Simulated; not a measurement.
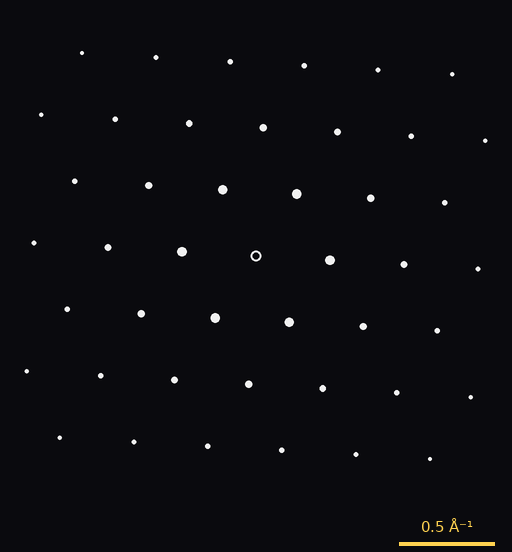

Kinematic zone-axis pattern, calculated for 200 keV electrons with B = 1 Å².

Phase: CmSe, space group Pm-3m (No. 221), a = 3.62 Å. Structure: the input geometry of an electronic-structure calculation (not necessarily at equilibrium); the starting structure was generated, so it need not be a known form of this composition.

Determine the zone axis from the geometry of the pattern.

The spots form a hexagonal net with both shortest vectors at d = 2.56 Å, 60.0° apart. They index as -1 1 0 and -1 0 1, so the zone axis is [111] (or an equivalent direction of <111>).

Run time: the PBE+U single point behind this (2 atoms in its input) took 3.7 s of wall time on 4 threads (processor not recorded). The program was a development build.
